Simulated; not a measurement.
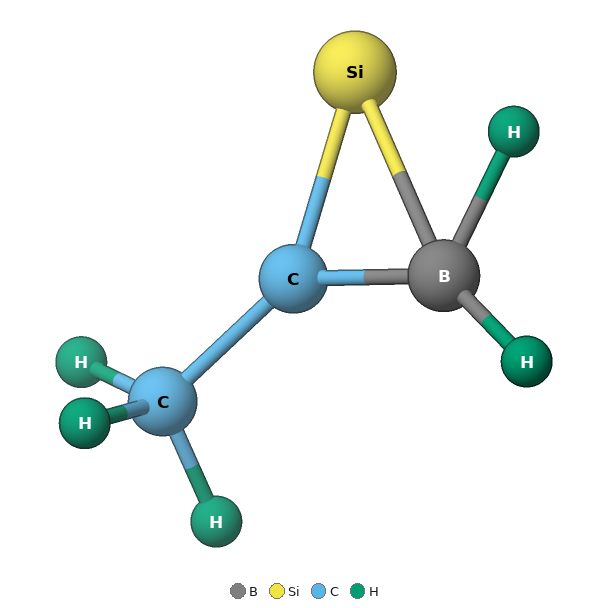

The geometry was computed by an optimisation with PBE0-D4/def2-TZVP. No frequency run is at hand to confirm it as a minimum. Level of theory: RKS PBE0-D4/def2-TZVPP.

Q: What is the LUMO energy (Kohn–Sham orbital)?

A: −1.45 eV.

Q: What is the dispersion correction?

A: −15.1 kJ/mol.

Q: Estimate the HOMO energy (Kohn–Sham orbital).

A: −6.84 eV.

Time and hardware: the PBE0-D4/def2-TZVPP run behind this (9 atoms in its input) needed 2.6 s of wall time on 2 threads of Arm Neoverse V2. The host was shared with other jobs. The program was a development build.
